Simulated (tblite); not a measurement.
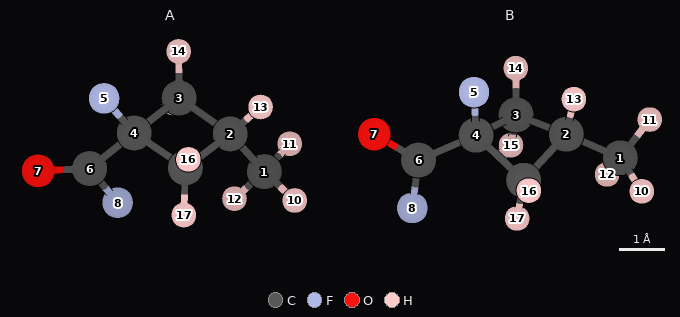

Two geometries of C₆H₈F₂O, drawn at one scale. One is the start of a relaxation, the other its converged end. A ball-and-stick model, seen face on.

The calculation used tblite 0.8.0, GFN2-xTB geometry optimisation, gas phase. 

**Which geometry has the lower energy?**

Structure A is the relaxed one. The energy falls by 100.2 kJ/mol in 83 geometry steps. The largest move after the best rigid fit is that of an F atom, 1.14 Å. By element the largest moves are F 1.14 Å, O 1.05 Å, H 1.05 Å, C 0.55 Å. Among the contacts that change: C–O 1.232 → 1.175 Å, C–H 1.126 → 1.087 Å, C–C 1.510 → 1.544 Å, C–F 1.348 → 1.370 Å. Bond angles that change, for instance: C–C–F 124.1° → 109.7°, C–C–O 116.4° → 130.7°, F–C–C 115.7° → 107.7°. Groups turn about C–C by about 40°, C–C by about 35°, C–C by about 35°. Cost: 0.47 s on 1 thread of Intel(R) Xeon(R) Platinum 8488C, with other jobs on the host.
